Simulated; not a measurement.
## Molecular dynamics, with input and output: CH4Cl2Ge (part 1 of 2)

The run: molecular dynamics of CH4Cl2Ge. Method and program: RKS PBE/def2-SVP.

One setting was made poor on purpose. It belongs to a series of runs on one base structure; here: dynamics from the start.

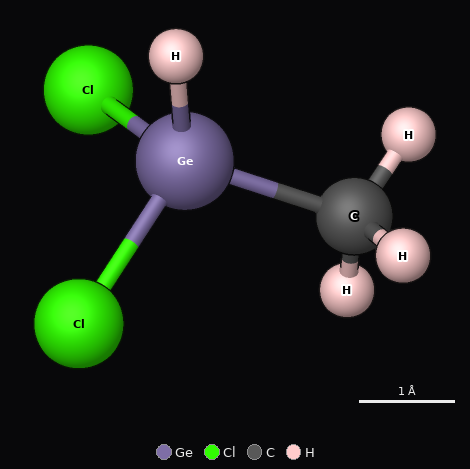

Figure 1. The starting structure (ball-and-stick view, seen at a tilt). Sticks mark near contacts.

## Input file
```yaml
crystal:
  periodic: [false, false, false]
  atoms:
    - { symbol: Ge, position_ang: [0.01942, 0.040771, -0.009695] }
    - { symbol: Cl, position_ang: [0.017219, -0.246482, 2.149965] }
    - { symbol: C, position_ang: [1.86076, -0.006694, -0.647005] }
    - { symbol: H, position_ang: [2.312793, -0.981586, -0.383377] }
    - { symbol: H, position_ang: [1.874834, 0.120519, -1.747082] }
    - { symbol: H, position_ang: [2.43856, 0.808478, -0.169284] }
    - { symbol: H, position_ang: [-0.781616, 1.332648, -0.302058] }
    - { symbol: Cl, position_ang: [-1.07627, -1.614355, -0.907865] }
basis:
  gaussian: { orbitals: def2-SVP }
hamiltonian:
  xc: pbe
md:
  timestep: 4.0
  n_steps: 40
  ensemble: nve
  temperature: 700.0
  initial_velocities: maxwell_boltzmann
  seed: 353012
```

Machine: 2 threads of AMD EPYC (Zen 5), 32 GiB of memory available, shared host.

Run as:
```bash
dft run input.yaml --threads 2 --pin off --max-ram 3072MiB --backend cpu --events-out ev --progress --plain --runs-dir out
```

## Log
```
Engine: dft, x86_64-unknown-linux-gnu
Functional definition: PBE
  parameter kappa = 0.804
  parameter beta = 0.06672455060314922
  exchange = pbe_x(kappa = kappa, mu = beta*pi^2/3)
  correlation = pbe_c(beta = beta)
1131 factors; their error is unknown
mean field evaluation 1: about -82625.2472 eV, gradient 5.6e1 eV
mean field evaluation 2: about -82614.1368 eV, gradient 8.0e1 eV
mean field evaluation 4: about -82632.1688 eV, gradient 3.4e0 eV
mean field evaluation 8: about -82632.2034 eV, gradient 2.0e-1 eV
mean field evaluation 16: about -82632.1357 eV, gradient 1.3e-4 eV
mean field -82632.13565794 eV, -3036.6749753561 hartree, gradient 2.4e-5 eV, S^2 0.000000; 0 other end points of the search recorded, 0 dependent functions left out
the calculation of the forces begins
reference -82632.13568988 eV, -3036.6749765297 hartree; 38, 38 occupied and 64, 64 virtual orbitals, 1131 factors
md step     0: t =     0.00 fs  T =   700.0 K  F+E_penalty+E_count = -82632.13565794 eV  E_kin = 0.542892 eV  conserved = -82631.59276594 eV  (26 SCF iters)
these checks for a lower state are left out or cut short: starts, cluster_reference, orbital_swaps, neighbouring_geometries, increment
1131 factors; their error is unknown
mean field -82631.23676713 eV, -3036.6419417281 hartree, gradient 1.5e-5 eV, S^2 0.000000; 0 other end points of the search recorded, 0 dependent functions left out
[... from here on the field's lines of each further geometry are left out, up to the last ...]
md step     1: t =     4.00 fs  T =  1589.7 K  F+E_penalty+E_count = -82631.23676713 eV  E_kin = 1.232934 eV  conserved = -82630.00383334 eV  (28 SCF iters)
md step     2: t =     8.00 fs  T =  3945.2 K  F+E_penalty+E_count = -82627.01529258 eV  E_kin = 3.059745 eV  conserved = -82623.95554710 eV  (33 SCF iters)
md step     3: t =    12.00 fs  T =  1852.3 K  F+E_penalty+E_count = -82625.27490784 eV  E_kin = 1.436538 eV  conserved = -82623.83836997 eV  (38 SCF iters)
md step     4: t =    16.00 fs  T =  3172.8 K  F+E_penalty+E_count = -82625.41333491 eV  E_kin = 2.460712 eV  conserved = -82622.95262260 eV  (37 SCF iters)
md step     5: t =    20.00 fs  T = 286276.7 K  F+E_penalty+E_count = -82605.31690760 eV  E_kin = 222.024794 eV  conserved = -82383.29211344 eV  (39 SCF iters)
md step     6: t =    24.00 fs  T = 1204412.3 K  F+E_penalty+E_count = -82599.32029066 eV  E_kin = 934.093961 eV  conserved = -81665.22633006 eV  (98 SCF iters)
md step     7: t =    28.00 fs  T = 1234527.1 K  F+E_penalty+E_count = -82612.85095581 eV  E_kin = 957.449831 eV  conserved = -81655.40112509 eV  (108 SCF iters)
md step     8: t =    32.00 fs  T = 1230605.9 K  F+E_penalty+E_count = -82610.37398592 eV  E_kin = 954.408715 eV  conserved = -81655.96527111 eV  (1070 SCF iters)
md step     9: t =    36.00 fs  T = 1228785.8 K  F+E_penalty+E_count = -82608.85734665 eV  E_kin = 952.997132 eV  conserved = -81655.86021481 eV  (240 SCF iters)
md step    10: t =    40.00 fs  T = 1228111.8 K  F+E_penalty+E_count = -82608.37100333 eV  E_kin = 952.474413 eV  conserved = -81655.89604347 eV  (466 SCF iters)
md step    11: t =    44.00 fs  T = 1228364.2 K  F+E_penalty+E_count = -82608.59526559 eV  E_kin = 952.670100 eV  conserved = -81655.92461912 eV  (674 SCF iters)
md step    12: t =    48.00 fs  T = 1228962.8 K  F+E_penalty+E_count = -82609.06688884 eV  E_kin = 953.134414 eV  conserved = -81655.93192139 eV  (695 SCF iters)
md step    13: t =    52.00 fs  T = 1229754.6 K  F+E_penalty+E_count = -82609.67100897 eV  E_kin = 953.748474 eV  conserved = -81655.92198181 eV  (1037 SCF iters)
md step    14: t =    56.00 fs  T = 1230993.8 K  F+E_penalty+E_count = -82610.62980994 eV  E_kin = 954.709516 eV  conserved = -81655.91974010 eV  (158 SCF iters)
md step    15: t =    60.00 fs  T = 1232545.7 K  F+E_penalty+E_count = -82612.05435959 eV  E_kin = 955.913123 eV  conserved = -81656.14068295 eV  (123 SCF iters)
md step    16: t =    64.00 fs  T = 1232636.1 K  F+E_penalty+E_count = -82612.12815568 eV  E_kin = 955.983281 eV  conserved = -81656.14432079 eV  (132 SCF iters)
md step    17: t =    68.00 fs  T = 1230526.7 K  F+E_penalty+E_count = -82610.18857655 eV  E_kin = 954.347255 eV  conserved = -81655.84076825 eV  (128 SCF iters)
md step    18: t =    72.00 fs  T = 1228586.6 K  F+E_penalty+E_count = -82608.66145505 eV  E_kin = 952.842647 eV  conserved = -81655.81825485 eV  (74 SCF iters)
md step    19: t =    76.00 fs  T = 1227496.6 K  F+E_penalty+E_count = -82607.82658507 eV  E_kin = 951.997282 eV  conserved = -81655.82874947 eV  (128 SCF iters)
md step    20: t =    80.00 fs  T = 1226945.8 K  F+E_penalty+E_count = -82607.40383644 eV  E_kin = 951.570063 eV  conserved = -81655.83321980 eV  (133 SCF iters)
md step    21: t =    84.00 fs  T = 1226775.5 K  F+E_penalty+E_count = -82607.27164194 eV  E_kin = 951.438036 eV  conserved = -81655.83305296 eV  (138 SCF iters)
md step    22: t =    88.00 fs  T = 1226990.9 K  F+E_penalty+E_count = -82607.43374141 eV  E_kin = 951.605058 eV  conserved = -81655.82812961 eV  (145 SCF iters)
md step    23: t =    92.00 fs  T = 1227762.7 K  F+E_penalty+E_count = -82608.02117879 eV  E_kin = 952.203623 eV  conserved = -81655.81700232 eV  (149 SCF iters)
md step    24: t =    96.00 fs  T = 1229411.6 K  F+E_penalty+E_count = -82609.32513184 eV  E_kin = 953.482449 eV  conserved = -81655.84212906 eV  (144 SCF iters)
md step    25: t =   100.00 fs  T = 1231223.1 K  F+E_penalty+E_count = -82611.03072665 eV  E_kin = 954.887367 eV  conserved = -81656.14280612 eV  (143 SCF iters)
md step    26: t =   104.00 fs  T = 1230834.6 K  F+E_penalty+E_count = -82610.71708426 eV  E_kin = 954.586053 eV  conserved = -81656.13047778 eV  (174 SCF iters)
md step    27: t =   108.00 fs  T = 1229213.6 K  F+E_penalty+E_count = -82609.24933746 eV  E_kin = 953.328867 eV  conserved = -81655.91991734 eV  (387 SCF iters)
md step    28: t =   112.00 fs  T = 1228128.1 K  F+E_penalty+E_count = -82608.40676212 eV  E_kin = 952.487051 eV  conserved = -81655.91915817 eV  (695 SCF iters)
md step    29: t =   116.00 fs  T = 1227719.5 K  F+E_penalty+E_count = -82608.09877070 eV  E_kin = 952.170163 eV  conserved = -81655.92805463 eV  (1140 SCF iters)
md step    30: t =   120.00 fs  T = 1227710.2 K  F+E_penalty+E_count = -82608.09296710 eV  E_kin = 952.162943 eV  conserved = -81655.92947072 eV  (955 SCF iters)
md step    31: t =   124.00 fs  T = 1228042.6 K  F+E_penalty+E_count = -82608.34468107 eV  E_kin = 952.420736 eV  conserved = -81655.92339150 eV  (995 SCF iters)
md step    32: t =   128.00 fs  T = 1228886.4 K  F+E_penalty+E_count = -82608.98661180 eV  E_kin = 953.075103 eV  conserved = -81655.91095558 eV  (1105 SCF iters)
md step    33: t =   132.00 fs  T = 1230584.4 K  F+E_penalty+E_count = -82610.31718199 eV  E_kin = 954.392010 eV  conserved = -81655.92461895 eV  (132 SCF iters)
md step    34: t =   136.00 fs  T = 1232703.8 K  F+E_penalty+E_count = -82612.22489911 eV  E_kin = 956.035744 eV  conserved = -81656.18860186 eV  (123 SCF iters)
md step    35: t =   140.00 fs  T = 1233116.2 K  F+E_penalty+E_count = -82612.55361689 eV  E_kin = 956.355581 eV  conserved = -81656.19748291 eV  (132 SCF iters)
md step    36: t =   144.00 fs  T = 1231663.9 K  F+E_penalty+E_count = -82611.17905162 eV  E_kin = 955.229210 eV  conserved = -81655.94928840 eV  (123 SCF iters)
md step    37: t =   148.00 fs  T = 1230203.4 K  F+E_penalty+E_count = -82610.04263429 eV  E_kin = 954.096507 eV  conserved = -81655.94557434 eV  (125 SCF iters)
md step    38: t =   152.00 fs  T = 1229045.4 K  F+E_penalty+E_count = -82609.15116291 eV  E_kin = 953.198408 eV  conserved = -81655.95220154 eV  (125 SCF iters)
md step    39: t =   156.00 fs  T = 1228058.5 K  F+E_penalty+E_count = -82608.35993878 eV  E_kin = 952.433046 eV  conserved = -81655.92633925 eV  (77 SCF iters)
the calculation of the forces begins
reference -82608.03349538 eV, -3035.7892372192 hartree; 38, 38 occupied and 64, 64 virtual orbitals, 1131 factors
1131 factors; their error is unknown
mean field evaluation 1632: about -82607.7401 eV, gradient 5.4e0 eV
mean field evaluation 1664: about -82541.2823 eV, gradient 1.1e2 eV
mean field evaluation 1696: about -82607.9398 eV, gradient 2.7e0 eV
mean field evaluation 1728: about -82608.0334 eV, gradient 1.1e-5 eV
mean field evaluation 1760: about -82607.9968 eV, gradient 2.5e-1 eV
mean field evaluation 1792: about -82606.3785 eV, gradient 1.6e1 eV
mean field -82608.03338647 eV, -3035.7892332166 hartree, gradient 1.7e-6 eV, S^2 0.000000; 7 other end points of the search recorded, 0 dependent functions left out
the calculation of the forces begins
reference -82608.03349538 eV, -3035.7892372192 hartree; 38, 38 occupied and 64, 64 virtual orbitals, 1131 factors
md step    40: t =   160.00 fs  T = 1227673.7 K  F+E_penalty+E_count = -82608.03338647 eV  E_kin = 952.134639 eV  conserved = -81655.89819381 eV  (865 SCF iters)
```

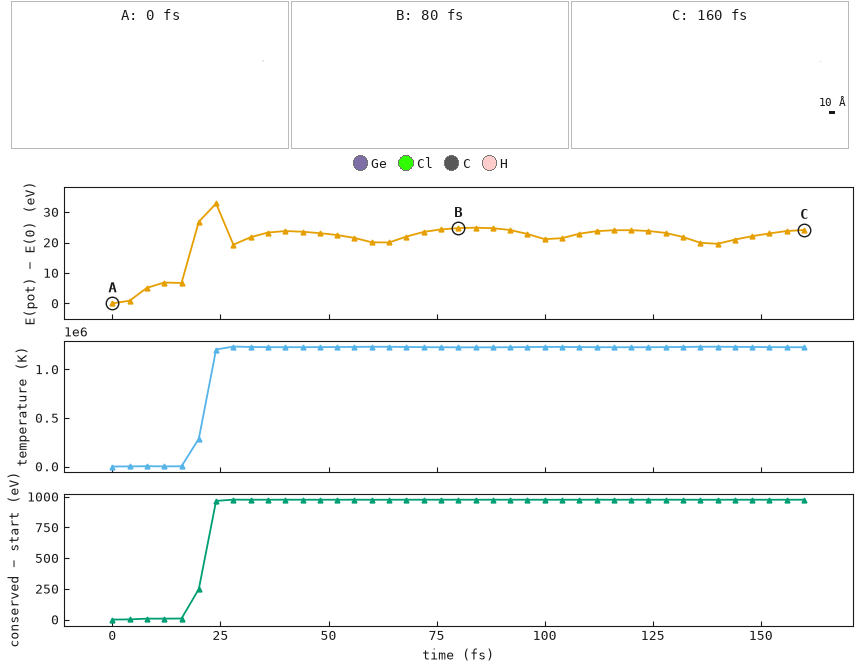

Figure 2. Frames of the molecular dynamics (ball-and-stick, seen at a tilt) above the curves, on which the letters mark them. The trajectory kept here has 41 frames over 160 fs. The temperature starts at 700 K, ranges from 700 to 1234527 K and averages 1229176 K over the second half. The potential energy ends 24.102 eV above its first value. The conserved quantity stays within 980 eV. After an unweighted best fit of the last frame on the first, the root-mean-square displacement is 192.54 Å, and H4 has moved furthest (506.20 Å).

```
Total energy: -82608.03349538 eV, -3035.7892372192 hartree
Atom 0 at    -2.368923    -1.301371     2.245160 Å, force    -6.482679    -0.326789    -6.718857 eV/Å
Atom 1 at    -0.847959    -1.339704     3.333833 Å, force     7.495593    -0.012366     6.113170 eV/Å
Atom 2 at   -14.039697    41.996627   -24.204837 Å, force     1.625704    -1.112601    -0.274396 eV/Å
Atom 3 at   392.874424  -404.798621    71.749874 Å, force     0.000000     0.000000     0.000000 eV/Å
Atom 4 at    10.166243     8.387079   -21.394656 Å, force     0.000002     0.000015    -0.000014 eV/Å
Atom 5 at     6.506807     5.405150     4.199550 Å, force    -0.000085     0.000013     0.000093 eV/Å
Atom 6 at   -12.000562    40.601070   -24.548931 Å, force    -1.625696     1.112594     0.274398 eV/Å
Atom 7 at    -1.068363    -2.002748     0.343091 Å, force    -1.012839     0.339134     0.605605 eV/Å
Dipole moment:    -7.891526     8.907828    -1.597479 e Å
```

## Trajectory as extended XYZ (Å, eV, eV/Å), 25 of the 41 frames kept, from step=0 to step=40
```
8
Properties=species:S:1:pos:R:3:forces:R:3 step=0 time_fs=0.0 energy=-82632.13566 temperature=700.0
Ge    0.0194    0.0408   -0.0097   -0.0036   0.0003  -0.0007
Cl    0.0172   -0.2465    2.1500    0.0021  -0.0007  -0.0005
C     1.8608   -0.0067   -0.6470   -0.0011  -0.0003   0.0022
H     2.3128   -0.9816   -0.3834   -0.0024   0.0062  -0.0018
H     1.8748    0.1205   -1.7471    0.0012  -0.0009   0.0058
H     2.4386    0.8085   -0.1693   -0.0026  -0.0045  -0.0042
H    -0.7816    1.3326   -0.3021    0.0040   0.0015  -0.0003
Cl   -1.0763   -1.6144   -0.9079    0.0023  -0.0015  -0.0004
8
Properties=species:S:1:pos:R:3:forces:R:3 step=2 time_fs=8.0 energy=-82627.01529 temperature=3945.2
Ge    0.0062    0.0468    0.0015   -0.4988   1.3559  -0.7265
Cl    0.0199   -0.2542    2.1312    0.0629   0.0226   0.2397
C     1.7989   -0.0873   -0.7114    0.8620   4.0722  -3.3031
H     2.0547   -0.9981   -0.2984    1.7282  -2.7391   0.8045
H     2.0132    0.0186   -2.1205   -0.5679  -0.1826   4.6508
H     3.0252    1.1830    0.5024   -1.7165  -1.7156  -1.8333
H    -0.9306    1.2219   -0.4542    0.3836  -0.0221   0.4170
Cl   -1.0399   -1.5958   -0.8968   -0.2535  -0.7914  -0.2492
8
Properties=species:S:1:pos:R:3:forces:R:3 step=3 time_fs=12.0 energy=-82625.27491 temperature=1852.3
Ge   -0.0023    0.0542    0.0045    1.8081  -1.0343   0.2607
Cl    0.0216   -0.2579    2.1232    0.0794   0.0470   0.2555
C     1.7499   -0.1155   -0.7858    1.2531  -3.7892   4.0771
H     2.1679   -1.4038   -0.1856   -0.8612   3.9618  -1.9601
H     2.0168   -0.0344   -1.8249    0.4118   0.3023  -0.9277
H     3.4000    1.5343    0.8637   -0.8308  -0.7814  -0.8668
H    -0.8776    1.0846   -0.4245   -1.4490   2.3716  -0.4484
Cl   -1.0231   -1.5907   -0.8925   -0.4113  -1.0777  -0.3903
8
Properties=species:S:1:pos:R:3:forces:R:3 step=5 time_fs=20.0 energy=-82605.31691 temperature=286276.7
Ge   -0.0133    0.0692    0.0093   -1.1155   2.0290  -0.8436
Cl    0.0261   -0.2647    2.1113    0.0385   0.0011   0.6806
C     1.6608   -0.3132   -0.7165  -71.5063  79.6125 -17.2789
H     2.0486   -0.7270   -0.6371   73.5681 -78.4882  15.2283
H     2.5750    0.2567   -2.6525   -1.3659  -0.5860   2.4577
H     3.8189    1.9249    1.2461   -0.3342  -0.3098  -0.2855
H    -1.0109    1.3770   -0.3927    1.4451  -1.2451   0.4814
Cl   -0.9956   -1.5947   -0.8892   -0.7297  -1.0135  -0.4399
8
Properties=species:S:1:pos:R:3:forces:R:3 step=7 time_fs=28.0 energy=-82612.85096 temperature=1234527.1
Ge   -0.1090    0.0295    0.1128    1.8562   1.7815  -4.2349
Cl    0.0297   -0.2728    2.1128   -0.0580  -0.3366   2.7790
C     0.2266    1.8874   -1.6113   -1.1529  -2.0156   3.3609
H    24.3815  -23.8168    3.4993    0.0000   0.0000   0.0000
H     3.0888    0.6864   -3.8050   -0.0184   0.0182   0.0353
H     4.0405    2.1420    1.4549   -0.1132  -0.0218  -0.0691
H    -0.6593    1.6480   -0.3154    0.2136   1.3196  -1.6774
Cl   -0.9829   -1.6203   -0.8927   -0.7273  -0.7454  -0.1937
```

Run time: the PBE/def2-SVP dynamics run behind this (8 atoms in its input) took 2.7 min of wall time on 2 threads of AMD EPYC 9R45 (Zen 5). The machine was shared, so the time is rough. The program was a development build.
